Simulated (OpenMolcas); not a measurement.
Run report: C$_{2}$H$_{4}$B (charge −1), single-point calculation (part 1 of 2)

The run: single-point calculation of C$_{2}$H$_{4}$B, charge −1, SMILES [BH3-]C#C. Method and program: CPF/ANO-S-MB, RHF, in an applied electric field (OpenMolcas 26.06).

The geometry comes from this level: GFN2-xTB.

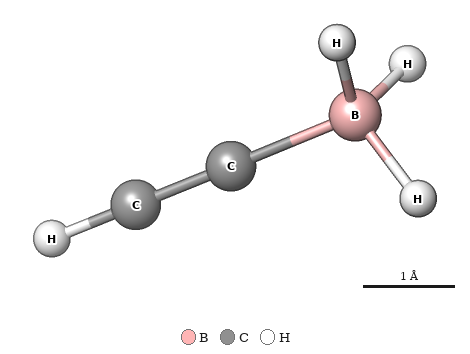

Fig. 1: The structure as given in the input (ball-and-stick view, seen at a tilt).

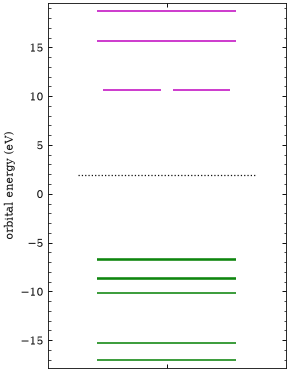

Fig. 2: Orbital energies near the frontier; the dotted line parts filled from empty levels, and levels within 0.02 eV of each other stand side by side. Highest filled −6.73 eV, lowest empty 10.60 eV, 17.33 eV apart.

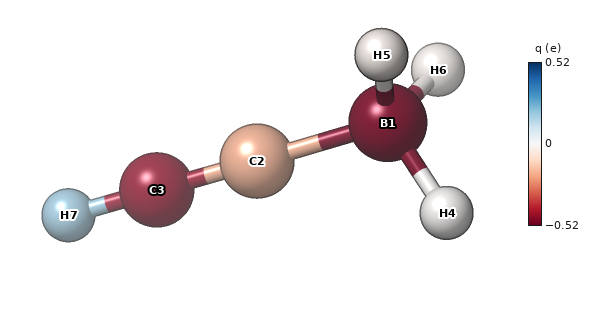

Fig. 3: Mulliken charges, as the colour of each atom (ball-and-stick view, seen at a tilt; atoms are numbered from 1 in the order of the input). By element: B −0.49, C −0.47 to −0.19 and H −0.02 to +0.20 e.

The input and output of the run follow.

### Input file
```
* C2H4B CPF

&GATEWAY
 Coord
 7
 bohr
 B     -1.44108625     1.10872121    -0.47708026
 C      0.83455975    -0.65416649     0.27453941
 C      2.58346348    -1.99163905     0.85580027
 H     -3.29415168    -0.19496304    -1.00522091
 H     -0.84848703     2.39524676    -2.32169862
 H     -1.95975937     2.50585243     1.30827629
 H      4.12546110    -3.16905181     1.36538382
 Basis=ANO-S-MB
 Group=NoSym

&SEWARD

&FFPT
 Dipole
 Y 0.005

&SCF
 Charge=-1
 PrOrbitals=0

&MOTRA
 Frozen=3

&GUGA
 Electrons=16
 Spin=1
 Inactive=8
 Active=0
 CIAll=1

&CPF
 CPF
```

Launch command:
```bash
export MOLCAS_MEM=1860
pymolcas test.input > test.log
```

### What the program printed
```
--- Start Module: gateway ---

                                              &GATEWAY

                       available to each process: 1.9 GB of memory, 1 thread

++    Symmetry information:
      ---------------------

                    Character Table for C1

                             E
                    a        1  x, y, xy, Rz, z, xz, Ry, yz, Rx, I
--

++    Basis set information:
      ----------------------

      Basis set label: B.ANO-S...2S1P.

      Electronic valence basis set:
      ------------------
      Associated Effective Charge   5.000000 au
      Associated Actual Charge      5.000000 au
      Nuclear Model: Point charge

      Shell  nPrim  nBasis  Cartesian Spherical Contaminant
         s      10       2        X
         p       6       1        X

      Basis set label: C.ANO-S...2S1P.

      Electronic valence basis set:
      ------------------
      Associated Effective Charge   6.000000 au
      Associated Actual Charge      6.000000 au
      Nuclear Model: Point charge

      Shell  nPrim  nBasis  Cartesian Spherical Contaminant
         s      10       2        X
         p       6       1        X

      Basis set label: H.ANO-S...1S.

      Electronic valence basis set:
      ------------------
      Associated Effective Charge   1.000000 au
      Associated Actual Charge      1.000000 au
      Nuclear Model: Point charge

      Shell  nPrim  nBasis  Cartesian Spherical Contaminant
         s       7       1        X
--

++    Molecular structure info:
      -------------------------

                    ************************************************
                    **** Cartesian Coordinates / bohr, angstrom ****
                    ************************************************

     Center  Label                x              y              z                     x              y              z
        1      B1              -1.441086       1.108721      -0.477080             -0.762590       0.586710      -0.252460
        2      C2               0.834560      -0.654166       0.274539              0.441630      -0.346170       0.145280
        3      C3               2.583463      -1.991639       0.855800              1.367110      -1.053930       0.452870
        4      H4              -3.294152      -0.194963      -1.005221             -1.743190      -0.103170      -0.531940
        5      H5              -0.848487       2.395247      -2.321699             -0.449000       1.267510      -1.228590
        6      H6              -1.959759       2.505852       1.308276             -1.037060       1.326040       0.692310
        7      H7               4.125461      -3.169052       1.365384              2.183100      -1.676990       0.722530

                    ***************************************
                    *    InterNuclear Distances / bohr    *
                    ***************************************

               1 B1            2 C2            3 C3            4 H4            5 H5            6 H6
    1 B1       0.000000
    2 C2       2.975108        0.000000
    3 C3       5.252219        2.277139        0.000000
    4 H4       2.326452        4.346828        6.421667        0.000000
    5 H5       2.325713        4.344194        6.412453        3.797838        0.000000
    6 H6       2.325617        4.343104        6.408825        3.798325        3.797878        0.000000
    7 H7       7.258131        4.283062        2.005924        8.337603        8.324431        8.320920

               7 H7
    7 H7       0.000000

                    *******************************************
                    *    InterNuclear Distances / angstrom    *
                    *******************************************

               1 B1            2 C2            3 C3            4 H4            5 H5            6 H6
    1 B1       0.000000
    2 C2       1.574360        0.000000
    3 C3       2.779355        1.205010        0.000000
    4 H4       1.231105        2.300242        3.398200        0.000000
    5 H5       1.230714        2.298848        3.393324        2.009729        0.000000
    6 H6       1.230664        2.298272        3.391404        2.009987        2.009751        0.000000
    7 H7       3.840838        2.266499        1.061490        4.412070        4.405099        4.403241

               7 H7
    7 H7       0.000000

                    **************************************
                    *    Valence Bond Angles / degree    *
                    **************************************
                          Atom centers                 Phi
                      2 C2       1 B1       4 H4       109.55
                      2 C2       1 B1       5 H5       109.47
                      2 C2       1 B1       6 H6       109.43
                      4 H4       1 B1       5 H5       109.44
                      4 H4       1 B1       6 H6       109.47
                      5 H5       1 B1       6 H6       109.47
                      1 B1       2 C2       3 C3       179.62
                      2 C2       3 C3       7 H7       179.92

           ***************************************************************
           *              Valence Dihedral Angles / degree               *
           ***************************************************************
                    Atom centers                       Phi1     Phi2     Theta
           3 C3       2 C2       1 B1       4 H4        179.62   109.55  -164.73
           3 C3       2 C2       1 B1       5 H5        179.62   109.47    75.26
           3 C3       2 C2       1 B1       6 H6        179.62   109.43   -44.71
           1 B1       2 C2       3 C3       7 H7        179.62   179.92   -84.32
--

            Nuclear Potential Energy             51.23411001 au

--- Stop Module: gateway /rc=_RC_ALL_IS_WELL_ ---

--- Start Module: seward ---

                                              &SEWARD

                       available to each process: 1.9 GB of memory, 1 thread

               SEWARD will generate:
                  Multipole Moment integrals up to order  2
                  Kinetic Energy integrals
                  Nuclear Attraction integrals (point charge)
                  One-Electron Hamiltonian integrals
                  Velocity integrals
                  Orbital angular momentum around (  0.5932  -0.4609   0.1960 )
                  Velocity quadrupole around (  0.5932  -0.4609   0.1960 )
                  Two-Electron Repulsion integrals

                   Integrals are discarded if absolute value <: 1.00E-14
                   Integral cutoff threshold is set to       <: 1.00E-16

            Nuclear Potential Energy             51.23411001 au

      Basis set specifications :
      Symmetry species         a
      Basis functions           19

--- Stop Module: seward /rc=_RC_ALL_IS_WELL_ ---

--- Start Module: ffpt ---

                                               &FFPT

                       available to each process: 1.9 GB of memory, 1 thread

      Header of the ONEINT file:
      --------------------------

      Cartesian coordinates in angstrom:
      -----------------------------------------------------
      No.  Label        X            Y            Z
      -----------------------------------------------------
       1   B1        -0.76259000   0.58671000  -0.25246000
       2   C2         0.44163000  -0.34617000   0.14528000
       3   C3         1.36711000  -1.05393000   0.45287000
       4   H4        -1.74319000  -0.10317000  -0.53194000
       5   H5        -0.44900000   1.26751000  -1.22859000
       6   H6        -1.03706000   1.32604000   0.69231000
       7   H7         2.18310000  -1.67699000   0.72253000
      -----------------------------------------------------
      Nuclear repulsion energy =   51.23411001

      The following tasks will be executed:
      -------------------------------------

      FFPT    DIPO    COMP    COMP0   Y= 0.005000

--- Stop Module: ffpt /rc=_RC_ALL_IS_WELL_ ---

--- Start Module: scf ---

                                                &SCF

                       available to each process: 1.9 GB of memory, 1 thread

++    Input section:
      --------------

      Header of the integral files:

      Cartesian coordinates in angstrom:
      -----------------------------------------------------
      No.  Label        X            Y            Z
      -----------------------------------------------------
       1   B1        -0.76259000   0.58671000  -0.25246000
       2   C2         0.44163000  -0.34617000   0.14528000
       3   C3         1.36711000  -1.05393000   0.45287000
       4   H4        -1.74319000  -0.10317000  -0.53194000
       5   H5        -0.44900000   1.26751000  -1.22859000
       6   H6        -1.03706000   1.32604000   0.69231000
       7   H7         2.18310000  -1.67699000   0.72253000
      -----------------------------------------------------
      Nuclear repulsion energy =   51.23853511
--

++    Orbital specifications:
      -----------------------

      Symmetry species               1
                                     a
      Frozen orbitals                0
      Aufbau                        11
      Start temperature = 0.500
      End temperature   = 0.010
      Temperature Factor= 0.460
      Deleted orbitals               0
      Total number of orbitals      19
      Number of basis functions     19
--

      Molecular charge                          -1.000

++    Optimization specifications:
      ----------------------------

      SCF Algorithm: Conventional
      Minimized density differences are used
      Number of density matrices in core                 5
      Maximum number of NDDO SCF iterations            400
      Maximum number of HF SCF iterations              400
      Threshold for SCF energy change             1.00E-09
      Threshold for density matrix                1.00E-04
      Threshold for Fock matrix                   1.50E-04
      Threshold for linear dependence             1.00E-09
      Threshold at which DIIS is turned on        1.50E-01
      Maximum depth in the DIIS procedure                5
      Maximum depth in the BFGS Hessian update          30
      Threshold at which QNR/C2DIIS is turned on  7.50E-02
      Threshold for Norm(delta) (QNR/C2DIIS)      1.00E-03
      All orbitals punched on: SCFORB
--

      Input vectors read from INPORB
      Orbital file label: *Guess orbitals

++ Convergence information
                                   SCF        iterations: Energy and convergence statistics

Iter     Tot. SCF        One-elec.       Two-elec.     Energy      Max Dij or  Max Fij      DNorm      TNorm      AccCon     Time
         Energy          Energy          Energy        Change      Delta Norm                                                in Sec.
   1   -97.138802027  -238.743473695    90.366136557   0.00E+00    3.33E-02*   9.62E-02*    1.19E+01   3.73E+01   None         0.
   2  -100.428417254  -240.505668310    88.838715944  -3.29E+00*   5.25E-02*   6.20E-02*    4.84E+00   3.70E+01   EDIIS        0.
   3  -102.142729898  -240.092919414    86.711654404  -1.71E+00*   9.00E-02*   6.87E-02*    2.86E+00   3.65E+01   EDIIS        0.
   4  -102.491926357  -240.239809823    86.509348354  -3.49E-01*   5.75E-02*   4.04E-02*    8.97E-01   3.65E+01   EDIIS        0.
   5  -102.503357554  -240.432866497    86.690973832  -1.14E-02*   4.74E-02*   2.05E-02*    3.15E-01   3.65E+01   EDIIS        0.
   6  -102.504272497  -240.318261492    86.575453882  -9.15E-04*   9.87E-03*   1.48E-02*    9.32E-02   3.65E+01   EDIIS        0.

       Fermi aufbau procedure completed!
      nOcc=   11

   7  -102.505223704  -240.384653376    86.640894561  -9.51E-04*   1.74E-03*   1.91E-03*    6.19E-03   3.65E+01   c2DIIS       0.
   8  -102.505275723  -240.372959063    86.629148228  -5.20E-05*   5.30E-04    2.12E-04*    8.45E-04   3.65E+01   QNRc2DIIS    0.
   9  -102.505276346  -240.373930915    86.630119457  -6.23E-07*   3.75E-04    1.24E-04     1.47E-04   3.65E+01   QNRc2DIIS    0.
  10  -102.505276448  -240.373649055    86.629837496  -1.02E-07*   8.16E-05    4.16E-05     2.87E-05   3.65E+01   QNRc2DIIS    0.
  11  -102.505276459  -240.373763388    86.629951817  -1.14E-08*   6.20E-06    1.25E-06     1.17E-04   3.65E+01   QNRc2DIIS    0.
  12  -102.505276459  -240.373765621    86.629954049  -4.86E-11    4.60E-06    5.73E-07     7.14E-04   3.65E+01   QNRc2DIIS    0.

       Convergence after  12 Iterations
--

 *****************************************************************************************************************************
 *                                             SCF/KS-DFT Program, Final results                                             *
 *                                                       Final Results                                                       *
 *****************************************************************************************************************************

::    Total SCF energy                               -102.5052764593
      One-electron energy                            -240.3737656205
      Two-electron energy                              86.6299540493
      Nuclear repulsion energy                         51.2385351119
      Kinetic energy (interpolated)                   101.3356452961
      Virial theorem                                    1.0115421495
      Total spin, S(S+1)                                0.0000000000
      Total spin, S                                     0.0000000000
      Max non-diagonal density matrix element           0.0000051098
      Max non-diagonal Fock matrix element              0.0000010508

      No orbitals printed

++    Molecular charges:
      ------------------

      Mulliken charges per centre
      ---------------------------

                B1      C2      C3      H4      H5      H6      H7
      Total    5.4950  6.1919  6.4665  1.0044  1.0229  1.0237  0.7956

      N-E     -0.4950 -0.1919 -0.4665 -0.0044 -0.0229 -0.0237  0.2044

      Total electronic charge=   22.000000

      Total            charge=   -1.000000
--

++    Static properties:
      ------------------

      LoProp Charges per center

                   B1       C2       C3       H4       H5       H6       H7
      Nuclear      5.0000   6.0000   6.0000   1.0000   1.0000   1.0000   1.0000
      Electronic  -5.6362  -6.0752  -6.3833  -1.0066  -1.0195  -1.0200  -0.8594

      Total       -0.6362  -0.0752  -0.3833  -0.0066  -0.0195  -0.0200   0.1406
--

++    Natural Bond Order analysis
      ---------------------------
      Based on LoProp computed density
      -------------------------------------------------------------------------------------
      Atom A       Atom B       Bond Order
      -------------------------------------------------------------------------------------
      NBO located      0.993 non-bonded electrons on atom B1
      NBO located      1.000 non-bonded electrons on atom C2
      NBO located      0.978 non-bonded electrons on atom C2
      NBO located      0.994 non-bonded electrons on atom C3
      The remaining    9.731 electrons are to be considered as diffuse
--

++    Molecular properties:
      ---------------------
```

Cost: the OpenMolcas run behind this (7 atoms in its input) took 2.2 s of wall time on one thread of Arm Neoverse V1. The host was shared with other jobs.
